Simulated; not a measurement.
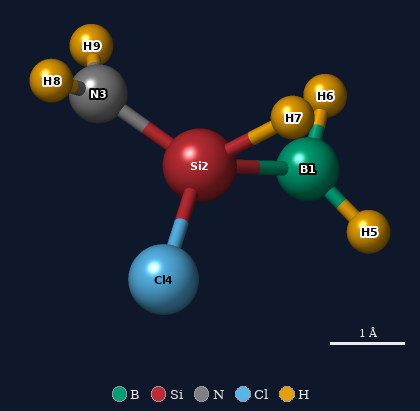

**Figure 1.** The structure as given in the input (ball-and-stick view, seen at a tilt; atoms are numbered from 1 in the order of the input). Bond lengths as drawn: B–H 1.20 to 1.21 Å, B–Si 1.92 Å, Cl–Si 2.08 Å, H–N 1.01 Å, H–Si 1.57 Å and N–Si 1.71 Å.

**Run report: BSiNH5Cl, molecular dynamics (part 1 of 3)**

BSiNH5Cl, computed with RKS B3LYP/def2-SVP.

It belongs to a series of runs on one base structure; here: dynamics from the highest image of the converged band. Figures and captions count atoms from 1; the log counts them from 0 in places.

**The input**
```yaml
crystal:
  periodic: [false, false, false]
  atoms:
    - { symbol: B, position_ang: [-0.607961, 1.373374, -0.670401] }
    - { symbol: Si, position_ang: [0.019451, -0.390125, -0.263955] }
    - { symbol: "N", position_ang: [0.144284, -1.063046, 1.301602] }
    - { symbol: Cl, position_ang: [-0.020822, -1.965752, -1.616343] }
    - { symbol: H, position_ang: [-0.815978, 1.667618, -1.818301] }
    - { symbol: H, position_ang: [-0.444241, 2.224556, 0.16884] }
    - { symbol: H, position_ang: [1.203457, 0.523174, -0.752251] }
    - { symbol: H, position_ang: [0.694072, -1.891419, 1.503273] }
    - { symbol: H, position_ang: [-0.083763, -0.524682, 2.130437] }
basis:
  gaussian: { orbitals: def2-SVP }
hamiltonian:
  xc: b3lyp
md:
  timestep: 0.5
  n_steps: 200
  ensemble: nve
  temperature: 300.0
  initial_velocities: maxwell_boltzmann
  seed: 10377
```

Machine: 2 threads of Intel Xeon (Sapphire Rapids), 16 GiB of memory available, shared host.

Command:
```bash
dft run input.yaml --threads 2 --pin off --max-ram 3072MiB --backend cpu --events-out ev --progress --plain --runs-dir out
```

**The program's output**
```
Engine: dft, x86_64-unknown-linux-gnu
Functional definition: B3LYP
  parameter a0 = 0.2
  parameter ax = 0.72
  parameter ac = 0.81
  exchange = (1 - a0 - ax)*slater_x + ax*b88_x + a0*exact_x
  correlation = (1 - ac)*vwn_rpa_c + ac*lyp_c
940 factors; integrals over basis functions are off by at most 4.3e-4 eV
mean field evaluation 1: about -22635.2793 eV, gradient 5.4e1 eV
mean field evaluation 2: about -22627.4814 eV, gradient 7.8e1 eV
mean field evaluation 4: about -22641.6069 eV, gradient 2.8e0 eV
mean field evaluation 8: about -22641.6432 eV, gradient 2.5e-2 eV
mean field -22641.64317779 eV, -832.0650397269 hartree, gradient 1.8e-5 eV, S^2 0.000000; 0 other end points of the search recorded, 0 dependent functions left out
the calculation of the forces begins
reference -22641.64343282 eV, -832.0650490989 hartree; 24, 24 occupied and 65, 65 virtual orbitals, 940 factors
md step     0: t =     0.00 fs  T =   300.0 K  F+E_penalty+E_count = -22641.64317779 eV  E_kin = 0.271446 eV  conserved = -22641.37173179 eV  (25 SCF iters)
these checks for a lower state are left out or cut short: starts, cluster_reference, orbital_swaps, neighbouring_geometries, increment
940 factors; integrals over basis functions are off by at most 4.5e-4 eV
mean field evaluation 16: about -22641.6286 eV, gradient 8.0e-1 eV
mean field -22641.63904794 eV, -832.0648879576 hartree, gradient 8.1e-5 eV, S^2 0.000000; 0 other end points of the search recorded, 0 dependent functions left out
the calculation of the forces begins
reference -22641.63930275 eV, -832.0648973218 hartree; 24, 24 occupied and 65, 65 virtual orbitals, 940 factors
md step     1: t =     0.50 fs  T =   295.5 K  F+E_penalty+E_count = -22641.63904794 eV  E_kin = 0.267375 eV  conserved = -22641.37167248 eV  (25 SCF iters)
[... from here on the SCF iterations and repeated set-up lines of each step are left out, up to the last step ...]
md step     2: t =     1.00 fs  T =   283.0 K  F+E_penalty+E_count = -22641.62756011 eV  E_kin = 0.256049 eV  conserved = -22641.37151112 eV  (26 SCF iters)
md step     3: t =     1.50 fs  T =   265.2 K  F+E_penalty+E_count = -22641.61122193 eV  E_kin = 0.239925 eV  conserved = -22641.37129739 eV  (25 SCF iters)
md step     4: t =     2.00 fs  T =   245.6 K  F+E_penalty+E_count = -22641.59334371 eV  E_kin = 0.222241 eV  conserved = -22641.37110298 eV  (25 SCF iters)
md step     5: t =     2.50 fs  T =   227.6 K  F+E_penalty+E_count = -22641.57693926 eV  E_kin = 0.205949 eV  conserved = -22641.37099032 eV  (24 SCF iters)
md step     6: t =     3.00 fs  T =   213.1 K  F+E_penalty+E_count = -22641.56376873 eV  E_kin = 0.192783 eV  conserved = -22641.37098556 eV  (24 SCF iters)
md step     7: t =     3.50 fs  T =   202.1 K  F+E_penalty+E_count = -22641.55394023 eV  E_kin = 0.182872 eV  conserved = -22641.37106833 eV  (24 SCF iters)
md step     8: t =     4.00 fs  T =   193.4 K  F+E_penalty+E_count = -22641.54620841 eV  E_kin = 0.175021 eV  conserved = -22641.37118784 eV  (23 SCF iters)
md step     9: t =     4.50 fs  T =   185.1 K  F+E_penalty+E_count = -22641.53874476 eV  E_kin = 0.167455 eV  conserved = -22641.37128957 eV  (24 SCF iters)
md step    10: t =     5.00 fs  T =   175.3 K  F+E_penalty+E_count = -22641.52997383 eV  E_kin = 0.158636 eV  conserved = -22641.37133813 eV  (24 SCF iters)
md step    11: t =     5.50 fs  T =   163.3 K  F+E_penalty+E_count = -22641.51912742 eV  E_kin = 0.147802 eV  conserved = -22641.37132568 eV  (24 SCF iters)
md step    12: t =     6.00 fs  T =   149.3 K  F+E_penalty+E_count = -22641.50638040 eV  E_kin = 0.135114 eV  conserved = -22641.37126686 eV  (24 SCF iters)
md step    13: t =     6.50 fs  T =   134.2 K  F+E_penalty+E_count = -22641.49263486 eV  E_kin = 0.121447 eV  conserved = -22641.37118746 eV  (23 SCF iters)
md step    14: t =     7.00 fs  T =   119.4 K  F+E_penalty+E_count = -22641.47912387 eV  E_kin = 0.108011 eV  conserved = -22641.37111309 eV  (23 SCF iters)
md step    15: t =     7.50 fs  T =   106.0 K  F+E_penalty+E_count = -22641.46701187 eV  E_kin = 0.095951 eV  conserved = -22641.37106133 eV  (24 SCF iters)
md step    16: t =     8.00 fs  T =    95.1 K  F+E_penalty+E_count = -22641.45711751 eV  E_kin = 0.086079 eV  conserved = -22641.37103815 eV  (24 SCF iters)
md step    17: t =     8.50 fs  T =    87.1 K  F+E_penalty+E_count = -22641.44981797 eV  E_kin = 0.078779 eV  conserved = -22641.37103856 eV  (24 SCF iters)
md step    18: t =     9.00 fs  T =    81.9 K  F+E_penalty+E_count = -22641.44512739 eV  E_kin = 0.074077 eV  conserved = -22641.37105044 eV  (24 SCF iters)
md step    19: t =     9.50 fs  T =    79.4 K  F+E_penalty+E_count = -22641.44288246 eV  E_kin = 0.071820 eV  conserved = -22641.37106211 eV  (24 SCF iters)
md step    20: t =    10.00 fs  T =    79.4 K  F+E_penalty+E_count = -22641.44291796 eV  E_kin = 0.071847 eV  conserved = -22641.37107082 eV  (26 SCF iters)
md step    21: t =    10.50 fs  T =    81.8 K  F+E_penalty+E_count = -22641.44510671 eV  E_kin = 0.074021 eV  conserved = -22641.37108572 eV  (23 SCF iters)
md step    22: t =    11.00 fs  T =    86.3 K  F+E_penalty+E_count = -22641.44921502 eV  E_kin = 0.078092 eV  conserved = -22641.37112320 eV  (24 SCF iters)
md step    23: t =    11.50 fs  T =    92.3 K  F+E_penalty+E_count = -22641.45466213 eV  E_kin = 0.083470 eV  conserved = -22641.37119189 eV  (24 SCF iters)
md step    24: t =    12.00 fs  T =    98.5 K  F+E_penalty+E_count = -22641.46040315 eV  E_kin = 0.089124 eV  conserved = -22641.37127907 eV  (24 SCF iters)
md step    25: t =    12.50 fs  T =   103.6 K  F+E_penalty+E_count = -22641.46513244 eV  E_kin = 0.093782 eV  conserved = -22641.37134996 eV  (22 SCF iters)
md step    26: t =    13.00 fs  T =   106.6 K  F+E_penalty+E_count = -22641.46780740 eV  E_kin = 0.096441 eV  conserved = -22641.37136613 eV  (24 SCF iters)
md step    27: t =    13.50 fs  T =   107.1 K  F+E_penalty+E_count = -22641.46823685 eV  E_kin = 0.096931 eV  conserved = -22641.37130629 eV  (23 SCF iters)
md step    28: t =    14.00 fs  T =   106.3 K  F+E_penalty+E_count = -22641.46739147 eV  E_kin = 0.096208 eV  conserved = -22641.37118363 eV  (24 SCF iters)
md step    29: t =    14.50 fs  T =   106.3 K  F+E_penalty+E_count = -22641.46719996 eV  E_kin = 0.096159 eV  conserved = -22641.37104121 eV  (24 SCF iters)
md step    30: t =    15.00 fs  T =   109.3 K  F+E_penalty+E_count = -22641.46987505 eV  E_kin = 0.098939 eV  conserved = -22641.37093650 eV  (24 SCF iters)
md step    31: t =    15.50 fs  T =   117.3 K  F+E_penalty+E_count = -22641.47703532 eV  E_kin = 0.106120 eV  conserved = -22641.37091490 eV  (24 SCF iters)
md step    32: t =    16.00 fs  T =   130.4 K  F+E_penalty+E_count = -22641.48900148 eV  E_kin = 0.118009 eV  conserved = -22641.37099211 eV  (24 SCF iters)
md step    33: t =    16.50 fs  T =   147.4 K  F+E_penalty+E_count = -22641.50454839 eV  E_kin = 0.133399 eV  conserved = -22641.37114894 eV  (24 SCF iters)
md step    34: t =    17.00 fs  T =   165.6 K  F+E_penalty+E_count = -22641.52119598 eV  E_kin = 0.149856 eV  conserved = -22641.37134006 eV  (24 SCF iters)
md step    35: t =    17.50 fs  T =   181.7 K  F+E_penalty+E_count = -22641.53591203 eV  E_kin = 0.164401 eV  conserved = -22641.37151064 eV  (25 SCF iters)
md step    36: t =    18.00 fs  T =   192.7 K  F+E_penalty+E_count = -22641.54597863 eV  E_kin = 0.174367 eV  conserved = -22641.37161174 eV  (25 SCF iters)
md step    37: t =    18.50 fs  T =   196.9 K  F+E_penalty+E_count = -22641.54976547 eV  E_kin = 0.178151 eV  conserved = -22641.37161409 eV  (26 SCF iters)
md step    38: t =    19.00 fs  T =   194.2 K  F+E_penalty+E_count = -22641.54719652 eV  E_kin = 0.175680 eV  conserved = -22641.37151627 eV  (25 SCF iters)
md step    39: t =    19.50 fs  T =   186.1 K  F+E_penalty+E_count = -22641.53977393 eV  E_kin = 0.168427 eV  conserved = -22641.37134697 eV  (24 SCF iters)
md step    40: t =    20.00 fs  T =   175.7 K  F+E_penalty+E_count = -22641.53012652 eV  E_kin = 0.158969 eV  conserved = -22641.37115778 eV  (24 SCF iters)
md step    41: t =    20.50 fs  T =   166.0 K  F+E_penalty+E_count = -22641.52120272 eV  E_kin = 0.150197 eV  conserved = -22641.37100531 eV  (24 SCF iters)
md step    42: t =    21.00 fs  T =   159.7 K  F+E_penalty+E_count = -22641.51538682 eV  E_kin = 0.144457 eV  conserved = -22641.37092980 eV  (26 SCF iters)
md step    43: t =    21.50 fs  T =   158.0 K  F+E_penalty+E_count = -22641.51387183 eV  E_kin = 0.142931 eV  conserved = -22641.37094051 eV  (23 SCF iters)
md step    44: t =    22.00 fs  T =   160.8 K  F+E_penalty+E_count = -22641.51650389 eV  E_kin = 0.145486 eV  conserved = -22641.37101779 eV  (24 SCF iters)
md step    45: t =    22.50 fs  T =   166.8 K  F+E_penalty+E_count = -22641.52207443 eV  E_kin = 0.150947 eV  conserved = -22641.37112779 eV  (24 SCF iters)
md step    46: t =    23.00 fs  T =   174.2 K  F+E_penalty+E_count = -22641.52884555 eV  E_kin = 0.157607 eV  conserved = -22641.37123808 eV  (23 SCF iters)
md step    47: t =    23.50 fs  T =   181.0 K  F+E_penalty+E_count = -22641.53506612 eV  E_kin = 0.163740 eV  conserved = -22641.37132645 eV  (25 SCF iters)
md step    48: t =    24.00 fs  T =   185.6 K  F+E_penalty+E_count = -22641.53933544 eV  E_kin = 0.167954 eV  conserved = -22641.37138144 eV  (25 SCF iters)
md step    49: t =    24.50 fs  T =   187.2 K  F+E_penalty+E_count = -22641.54079583 eV  E_kin = 0.169397 eV  conserved = -22641.37139871 eV  (24 SCF iters)
md step    50: t =    25.00 fs  T =   185.5 K  F+E_penalty+E_count = -22641.53920324 eV  E_kin = 0.167825 eV  conserved = -22641.37137820 eV  (24 SCF iters)
md step    51: t =    25.50 fs  T =   180.8 K  F+E_penalty+E_count = -22641.53492071 eV  E_kin = 0.163597 eV  conserved = -22641.37132381 eV  (23 SCF iters)
md step    52: t =    26.00 fs  T =   174.2 K  F+E_penalty+E_count = -22641.52884365 eV  E_kin = 0.157599 eV  conserved = -22641.37124508 eV  (23 SCF iters)
md step    53: t =    26.50 fs  T =   167.0 K  F+E_penalty+E_count = -22641.52223802 eV  E_kin = 0.151080 eV  conserved = -22641.37115807 eV  (24 SCF iters)
md step    54: t =    27.00 fs  T =   160.7 K  F+E_penalty+E_count = -22641.51648621 eV  E_kin = 0.145404 eV  conserved = -22641.37108233 eV  (25 SCF iters)
md step    55: t =    27.50 fs  T =   156.7 K  F+E_penalty+E_count = -22641.51278626 eV  E_kin = 0.141752 eV  conserved = -22641.37103464 eV  (24 SCF iters)
md step    56: t =    28.00 fs  T =   155.7 K  F+E_penalty+E_count = -22641.51189661 eV  E_kin = 0.140874 eV  conserved = -22641.37102303 eV  (24 SCF iters)
md step    57: t =    28.50 fs  T =   158.0 K  F+E_penalty+E_count = -22641.51400846 eV  E_kin = 0.142962 eV  conserved = -22641.37104617 eV  (25 SCF iters)
md step    58: t =    29.00 fs  T =   163.2 K  F+E_penalty+E_count = -22641.51875476 eV  E_kin = 0.147657 eV  conserved = -22641.37109773 eV  (25 SCF iters)
md step    59: t =    29.50 fs  T =   170.3 K  F+E_penalty+E_count = -22641.52529686 eV  E_kin = 0.154127 eV  conserved = -22641.37117027 eV  (25 SCF iters)
md step    60: t =    30.00 fs  T =   178.1 K  F+E_penalty+E_count = -22641.53244085 eV  E_kin = 0.161188 eV  conserved = -22641.37125322 eV  (24 SCF iters)
md step    61: t =    30.50 fs  T =   185.1 K  F+E_penalty+E_count = -22641.53881247 eV  E_kin = 0.167483 eV  conserved = -22641.37132933 eV  (24 SCF iters)
md step    62: t =    31.00 fs  T =   189.8 K  F+E_penalty+E_count = -22641.54314614 eV  E_kin = 0.171772 eV  conserved = -22641.37137408 eV  (29 SCF iters)
md step    63: t =    31.50 fs  T =   191.5 K  F+E_penalty+E_count = -22641.54467316 eV  E_kin = 0.173307 eV  conserved = -22641.37136602 eV  (30 SCF iters)
md step    64: t =    32.00 fs  T =   190.3 K  F+E_penalty+E_count = -22641.54346250 eV  E_kin = 0.172165 eV  conserved = -22641.37129788 eV  (26 SCF iters)
md step    65: t =    32.50 fs  T =   187.2 K  F+E_penalty+E_count = -22641.54053602 eV  E_kin = 0.169353 eV  conserved = -22641.37118300 eV  (30 SCF iters)
md step    66: t =    33.00 fs  T =   184.1 K  F+E_penalty+E_count = -22641.53766268 eV  E_kin = 0.166611 eV  conserved = -22641.37105212 eV  (24 SCF iters)
md step    67: t =    33.50 fs  T =   183.4 K  F+E_penalty+E_count = -22641.53688115 eV  E_kin = 0.165939 eV  conserved = -22641.37094259 eV  (25 SCF iters)
md step    68: t =    34.00 fs  T =   186.8 K  F+E_penalty+E_count = -22641.53990994 eV  E_kin = 0.169023 eV  conserved = -22641.37088692 eV  (25 SCF iters)
md step    69: t =    34.50 fs  T =   195.3 K  F+E_penalty+E_count = -22641.54763012 eV  E_kin = 0.176727 eV  conserved = -22641.37090351 eV  (25 SCF iters)
md step    70: t =    35.00 fs  T =   208.7 K  F+E_penalty+E_count = -22641.55979080 eV  E_kin = 0.188799 eV  conserved = -22641.37099156 eV  (25 SCF iters)
md step    71: t =    35.50 fs  T =   225.3 K  F+E_penalty+E_count = -22641.57501916 eV  E_kin = 0.203888 eV  conserved = -22641.37113108 eV  (24 SCF iters)
md step    72: t =    36.00 fs  T =   243.0 K  F+E_penalty+E_count = -22641.59114024 eV  E_kin = 0.219854 eV  conserved = -22641.37128661 eV  (30 SCF iters)
md step    73: t =    36.50 fs  T =   259.0 K  F+E_penalty+E_count = -22641.60574257 eV  E_kin = 0.234327 eV  conserved = -22641.37141518 eV  (30 SCF iters)
md step    74: t =    37.00 fs  T =   271.2 K  F+E_penalty+E_count = -22641.61685723 eV  E_kin = 0.245379 eV  conserved = -22641.37147813 eV  (29 SCF iters)
md step    75: t =    37.50 fs  T =   278.6 K  F+E_penalty+E_count = -22641.62356131 eV  E_kin = 0.252107 eV  conserved = -22641.37145441 eV  (30 SCF iters)
md step    76: t =    38.00 fs  T =   281.8 K  F+E_penalty+E_count = -22641.62629801 eV  E_kin = 0.254948 eV  conserved = -22641.37135033 eV  (29 SCF iters)
md step    77: t =    38.50 fs  T =   282.4 K  F+E_penalty+E_count = -22641.62676391 eV  E_kin = 0.255563 eV  conserved = -22641.37120082 eV  (29 SCF iters)
md step    78: t =    39.00 fs  T =   283.3 K  F+E_penalty+E_count = -22641.62736133 eV  E_kin = 0.256305 eV  conserved = -22641.37105621 eV  (29 SCF iters)
md step    79: t =    39.50 fs  T =   286.7 K  F+E_penalty+E_count = -22641.63040948 eV  E_kin = 0.259446 eV  conserved = -22641.37096379 eV  (30 SCF iters)
md step    80: t =    40.00 fs  T =   294.5 K  F+E_penalty+E_count = -22641.63741335 eV  E_kin = 0.266464 eV  conserved = -22641.37094945 eV  (29 SCF iters)
md step    81: t =    40.50 fs  T =   306.9 K  F+E_penalty+E_count = -22641.64865999 eV  E_kin = 0.277648 eV  conserved = -22641.37101185 eV  (29 SCF iters)
md step    82: t =    41.00 fs  T =   322.8 K  F+E_penalty+E_count = -22641.66324136 eV  E_kin = 0.292115 eV  conserved = -22641.37112646 eV  (29 SCF iters)
md step    83: t =    41.50 fs  T =   340.6 K  F+E_penalty+E_count = -22641.67943450 eV  E_kin = 0.308177 eV  conserved = -22641.37125791 eV  (26 SCF iters)
md step    84: t =    42.00 fs  T =   358.0 K  F+E_penalty+E_count = -22641.69525838 eV  E_kin = 0.323887 eV  conserved = -22641.37137099 eV  (30 SCF iters)
md step    85: t =    42.50 fs  T =   373.1 K  F+E_penalty+E_count = -22641.70901986 eV  E_kin = 0.337579 eV  conserved = -22641.37144120 eV  (30 SCF iters)
md step    86: t =    43.00 fs  T =   384.9 K  F+E_penalty+E_count = -22641.71969707 eV  E_kin = 0.348239 eV  conserved = -22641.37145839 eV  (29 SCF iters)
md step    87: t =    43.50 fs  T =   393.1 K  F+E_penalty+E_count = -22641.72709425 eV  E_kin = 0.355667 eV  conserved = -22641.37142691 eV  (29 SCF iters)
md step    88: t =    44.00 fs  T =   398.3 K  F+E_penalty+E_count = -22641.73177718 eV  E_kin = 0.360417 eV  conserved = -22641.37135975 eV  (29 SCF iters)
md step    89: t =    44.50 fs  T =   401.8 K  F+E_penalty+E_count = -22641.73486701 eV  E_kin = 0.363594 eV  conserved = -22641.37127322 eV  (30 SCF iters)
md step    90: t =    45.00 fs  T =   405.2 K  F+E_penalty+E_count = -22641.73778579 eV  E_kin = 0.366605 eV  conserved = -22641.37118106 eV  (29 SCF iters)
md step    91: t =    45.50 fs  T =   410.0 K  F+E_penalty+E_count = -22641.74203862 eV  E_kin = 0.370946 eV  conserved = -22641.37109243 eV  (29 SCF iters)
md step    92: t =    46.00 fs  T =   417.8 K  F+E_penalty+E_count = -22641.74906865 eV  E_kin = 0.378056 eV  conserved = -22641.37101292 eV  (30 SCF iters)
md step    93: t =    46.50 fs  T =   430.2 K  F+E_penalty+E_count = -22641.76016582 eV  E_kin = 0.389217 eV  conserved = -22641.37094868 eV  (29 SCF iters)
md step    94: t =    47.00 fs  T =   448.1 K  F+E_penalty+E_count = -22641.77636210 eV  E_kin = 0.405450 eV  conserved = -22641.37091175 eV  (29 SCF iters)
md step    95: t =    47.50 fs  T =   472.3 K  F+E_penalty+E_count = -22641.79824255 eV  E_kin = 0.427323 eV  conserved = -22641.37091978 eV  (29 SCF iters)
md step    96: t =    48.00 fs  T =   502.5 K  F+E_penalty+E_count = -22641.82567573 eV  E_kin = 0.454687 eV  conserved = -22641.37098860 eV  (29 SCF iters)
md step    97: t =    48.50 fs  T =   537.6 K  F+E_penalty+E_count = -22641.85757964 eV  E_kin = 0.486460 eV  conserved = -22641.37112005 eV  (29 SCF iters)
md step    98: t =    49.00 fs  T =   575.4 K  F+E_penalty+E_count = -22641.89190833 eV  E_kin = 0.520615 eV  conserved = -22641.37129339 eV  (29 SCF iters)
md step    99: t =    49.50 fs  T =   612.8 K  F+E_penalty+E_count = -22641.92598308 eV  E_kin = 0.554515 eV  conserved = -22641.37146844 eV  (30 SCF iters)
md step   100: t =    50.00 fs  T =   647.1 K  F+E_penalty+E_count = -22641.95711833 eV  E_kin = 0.585519 eV  conserved = -22641.37159920 eV  (29 SCF iters)
md step   101: t =    50.50 fs  T =   676.0 K  F+E_penalty+E_count = -22641.98332855 eV  E_kin = 0.611677 eV  conserved = -22641.37165189 eV  (27 SCF iters)
md step   102: t =    51.00 fs  T =   698.7 K  F+E_penalty+E_count = -22642.00385104 eV  E_kin = 0.632235 eV  conserved = -22641.37161622 eV  (30 SCF iters)
md step   103: t =    51.50 fs  T =   715.9 K  F+E_penalty+E_count = -22642.01930208 eV  E_kin = 0.647794 eV  conserved = -22641.37150849 eV  (29 SCF iters)
md step   104: t =    52.00 fs  T =   729.5 K  F+E_penalty+E_count = -22642.03141736 eV  E_kin = 0.660051 eV  conserved = -22641.37136685 eV  (29 SCF iters)
md step   105: t =    52.50 fs  T =   741.8 K  F+E_penalty+E_count = -22642.04245394 eV  E_kin = 0.671214 eV  conserved = -22641.37124004 eV  (29 SCF iters)
md step   106: t =    53.00 fs  T =   755.1 K  F+E_penalty+E_count = -22642.05442958 eV  E_kin = 0.683257 eV  conserved = -22641.37117261 eV  (30 SCF iters)
```

The B3LYP/def2-SVP dynamics run behind this (9 atoms in its input) took 4.3 min on 2 threads of Intel Xeon Platinum 8488C (Sapphire Rapids). The machine was shared with other jobs. The program was a development build.
